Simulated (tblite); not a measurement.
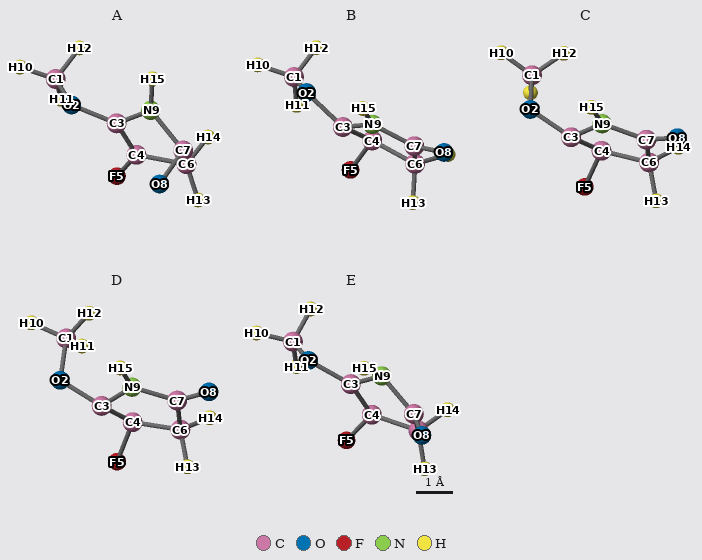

5 geometries from one relaxation of C$_{5}$H$_{6}$FNO$_{2}$ (charge −1, multiplicity 2), in shuffled order. A ball-and-stick model, seen from a free direction.

Computed with tblite 0.8.0, GFN2-xTB geometry optimisation, gas phase. 

### Put them in the order of the run, from the start to the converged end.

A, E, B, C, D. They are steps 0, 15, 47, 113, 149, at +208.8 kJ/mol, +63.5 kJ/mol, +9.70 kJ/mol, +5.09 kJ/mol relative to the last. The largest move after the best rigid fit is that of O8, 2.16 Å. Largest moves by element: O 2.16 Å, H 1.16 Å, C 0.66 Å, N 0.63 Å, F 0.58 Å. Among the contacts that change: C7–O8 1.375 → 1.241 Å, C3–C4 1.318 → 1.443 Å, C7–N9 1.471 → 1.346 Å, C4–F5 1.366 → 1.427 Å. Among the angles between lasting bonds that change: O8–C7–N9 105.7° → 125.3°, C6–C7–O8 111.2° → 127.9°, C3–C4–F5 127.2° → 116.8°. The energy falls by 208.8 kJ/mol in 149 geometry steps.

Time and hardware: the GFN2-xTB geometry optimisation behind this (15 atoms in its input) needed 0.73 s of wall time on one thread of Arm Neoverse V2, with a peak memory of 0.18 GiB. The host was shared with other jobs.
